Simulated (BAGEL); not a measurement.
# CH4N2OSi (SMILES N#C[SiH](N)O): HF/def2-SVP (density fitting with qzvpp-jkfit)

Aim: the energy change on altering one bond length of CH4N2OSi at HF/def2-SVP (density fitting with qzvpp-jkfit), from 2 runs. 

Program for the calculation: BAGEL 1.2.2.

1 further run of the same task is left out (set aside as unsound or not needed).

### Step 1. The molecule

CH4N2OSi: 9 atoms, total charge 0, spin state singlet. SMILES: `N#C[SiH](N)O`. The shape is that of a GFN2-xTB optimisation. This is one conformer, not always the lowest.

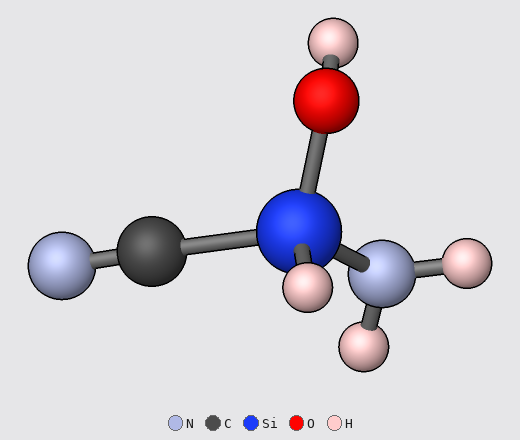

The structure, seen from a chosen angle (nitrogen light blue, carbon dark grey, silicon blue, oxygen red, hydrogen pink).

### Step 2. A single-point energy at HF/def2-SVP (density fitting with qzvpp-jkfit)

calc.json

```json
{ "bagel": [

{
  "title": "molecule",
  "basis": "svp",
  "df_basis": "qzvpp-jkfit",
  "angstrom": true,
  "geometry": [
    { "atom": "N", "xyz": [       2.191590,      -0.756900,       1.703920 ] },
    { "atom": "C", "xyz": [       1.414690,      -0.293930,       1.001880 ] },
    { "atom": "Si", "xyz": [       0.178550,       0.466290,      -0.184220 ] },
    { "atom": "N", "xyz": [      -0.674080,      -0.919520,      -0.747790 ] },
    { "atom": "O", "xyz": [      -0.843070,       1.486960,       0.546370 ] },
    { "atom": "H", "xyz": [       0.874860,       1.350260,      -1.109270 ] },
    { "atom": "H", "xyz": [      -1.483110,      -0.788360,      -1.333970 ] },
    { "atom": "H", "xyz": [      -0.160330,      -1.732160,      -1.046420 ] },
    { "atom": "H", "xyz": [      -1.499100,       1.187360,       1.169510 ] }
  ]
},

{
  "title": "hf",
  "charge": 0
},

{
  "title": "print",
  "file": "orbitals.molden",
  "orbitals": true
}

]}
```

Command:

```sh
$ BAGEL_NUM_THREADS=1 BAGEL calc.json > calc.out
```

The log of the run:

```text
* using 1 threads per process

  ===============================================================
  ===============================================================

  *** Geometry ***

  { "atom" : "N", "xyz" : [      4.141505,     -1.430334,      3.219942 ] },
  { "atom" : "C", "xyz" : [      2.673377,     -0.555447,      1.893279 ] },
  { "atom" : "Si", "xyz" : [      0.337411,      0.881160,     -0.348125 ] },
  { "atom" : "N", "xyz" : [     -1.273827,     -1.737641,     -1.413118 ] },
  { "atom" : "O", "xyz" : [     -1.593171,      2.809947,      1.032490 ] },
  { "atom" : "H", "xyz" : [      1.653246,      2.551622,     -2.096216 ] },
  { "atom" : "H", "xyz" : [     -2.802672,     -1.489784,     -2.520838 ] },
  { "atom" : "H", "xyz" : [     -0.302980,     -3.273308,     -1.977447 ] },
  { "atom" : "H", "xyz" : [     -2.832888,      2.243785,      2.210054 ] },

  Number of auxiliary basis functions:      506

  Since a DF basis is specified, we compute 2- and 3-index integrals:
    o Being stored without compression. Storage requirement is 0.036 GB

  Number of basis functions:       94
  Number of electrons      :       46

    * METHOD: MOLECULE                             0.23

  *** RHF ***

  === Nuclear Repulsion ===
   210.9964991166

      * DIIS with orbital gradients will be used.

  === RHF iteration (svp) ===
      0       -512.38772826          0.02219271           0.07
      1       -512.56818233          0.01595391           0.07
      2       -512.70333523          0.00228320           0.07
      3       -512.70628996          0.00114605           0.07
      4       -512.70712335          0.00013621           0.07
      5       -512.70714059          0.00005140           0.07
      6       -512.70714305          0.00001914           0.07
      7       -512.70714351          0.00000763           0.08
      8       -512.70714358          0.00000353           0.07
      9       -512.70714360          0.00000244           0.07
     10       -512.70714361          0.00000140           0.07
     11       -512.70714361          0.00000050           0.07
     12       -512.70714361          0.00000024           0.07
     13       -512.70714361          0.00000008           0.07
     14       -512.70714361          0.00000004           0.07
     15       -512.70714361          0.00000002           0.07
     16       -512.70714361          0.00000001           0.07
     17       -512.70714361          0.00000001           0.07
    * SCF iteration converged.

    * Permanent dipole moment:
           (    1.296520,     0.117968,     1.073751) a.u.

    * METHOD: HF                                   1.39

    * METHOD: PRINT                                0.02

  ===============================================================
```

It took 1.9 s on 1 thread of Arm Neoverse V2, shared host; peak memory 0.14 GiB.

### Step 3. The distorted shape, same level

input.json

```json
{ "bagel": [

{
  "title": "molecule",
  "basis": "svp",
  "df_basis": "qzvpp-jkfit",
  "angstrom": true,
  "geometry": [
    { "atom": "N", "xyz": [       3.180470,      -1.365056,       2.652769 ] },
    { "atom": "C", "xyz": [       2.403570,      -0.902086,       1.950729 ] },
    { "atom": "Si", "xyz": [       0.178550,       0.466290,      -0.184220 ] },
    { "atom": "N", "xyz": [      -0.674080,      -0.919520,      -0.747790 ] },
    { "atom": "O", "xyz": [      -0.843070,       1.486960,       0.546370 ] },
    { "atom": "H", "xyz": [       0.874860,       1.350260,      -1.109270 ] },
    { "atom": "H", "xyz": [      -1.483110,      -0.788360,      -1.333970 ] },
    { "atom": "H", "xyz": [      -0.160330,      -1.732160,      -1.046420 ] },
    { "atom": "H", "xyz": [      -1.499100,       1.187360,       1.169510 ] }
  ]
},

{
  "title": "hf"
},

{
  "title": "print",
  "file": "orbitals.molden",
  "orbitals": true
}

]}
```

Command:

```sh
$ BAGEL_NUM_THREADS=1 BAGEL input.json > input.out
```

The log of the run:

```text
* using 1 threads per process

  ===============================================================
  ===============================================================

  *** Geometry ***

  { "atom" : "N", "xyz" : [      6.010217,     -2.579582,      5.013007 ] },
  { "atom" : "C", "xyz" : [      4.542089,     -1.704695,      3.686344 ] },
  { "atom" : "Si", "xyz" : [      0.337411,      0.881160,     -0.348125 ] },
  { "atom" : "N", "xyz" : [     -1.273827,     -1.737641,     -1.413118 ] },
  { "atom" : "O", "xyz" : [     -1.593171,      2.809947,      1.032490 ] },
  { "atom" : "H", "xyz" : [      1.653246,      2.551622,     -2.096216 ] },
  { "atom" : "H", "xyz" : [     -2.802672,     -1.489784,     -2.520838 ] },
  { "atom" : "H", "xyz" : [     -0.302980,     -3.273308,     -1.977447 ] },
  { "atom" : "H", "xyz" : [     -2.832888,      2.243785,      2.210054 ] },

  Number of auxiliary basis functions:      506

  Since a DF basis is specified, we compute 2- and 3-index integrals:
    o Being stored without compression. Storage requirement is 0.036 GB

  Number of basis functions:       94
  Number of electrons      :       46

    * METHOD: MOLECULE                             0.22

  *** RHF ***

  === Nuclear Repulsion ===
   183.5717133858

      * DIIS with orbital gradients will be used.

  === RHF iteration (svp) ===
      0       -512.16577945          0.02246287           0.07
      1       -512.37429064          0.01675872           0.07
      2       -512.53897059          0.00261920           0.07
      3       -512.54388856          0.00122294           0.07
      4       -512.54536012          0.00023259           0.07
      5       -512.54543852          0.00008473           0.07
      6       -512.54544900          0.00003561           0.07
      7       -512.54545094          0.00000848           0.09
      8       -512.54545106          0.00000468           0.08
      9       -512.54545109          0.00000201           0.07
     10       -512.54545109          0.00000097           0.07
     11       -512.54545109          0.00000037           0.07
     12       -512.54545109          0.00000016           0.07
     13       -512.54545109          0.00000007           0.07
     14       -512.54545109          0.00000003           0.07
     15       -512.54545109          0.00000002           0.07
     16       -512.54545109          0.00000001           0.07
    * SCF iteration converged.

    * Permanent dipole moment:
           (    3.556555,    -1.194953,     3.242533) a.u.

    * METHOD: HF                                   1.38

    * METHOD: PRINT                                0.02

  ===============================================================
```

Run time: 1.9 s. Hardware: 1 thread of Arm Neoverse V2, shared host; peak memory 0.14 GiB.

### Step 4. Results

Level: HF/def2-SVP (density fitting with qzvpp-jkfit).

| quantity | value |
| --- | --- |
| first shape: total energy | -512.70714 Eh |
| first shape: dipole moment | 4.29 D |
| first shape: HOMO energy | -11.89 eV |
| first shape: LUMO energy | 3.46 eV |
| first shape: HOMO–LUMO gap | 15.34 eV |
| distorted shape: total energy | -512.54545 Eh |
| distorted shape: dipole moment | 12.60 D |
| distorted shape: HOMO energy | -10.32 eV |
| distorted shape: LUMO energy | -0.77 eV |
| distorted shape: HOMO–LUMO gap | 9.55 eV |
| energy change with the C2–Si3 bond stretched from 1.874 to 3.374 Å | 4.400 eV |

**Reading.** One bond (distorted shape) is far stretched, which a spin-restricted single reference describes badly; a broken-symmetry solution may lie lower. With the C2–Si3 bond stretched from 1.874 to 3.374 Å the energy rises by 4.40 eV (425 kJ/mol). The first shape isn't relaxed at this level, so the change isn't measured from a minimum. A restricted reference can't describe the breaking bond well at this length.
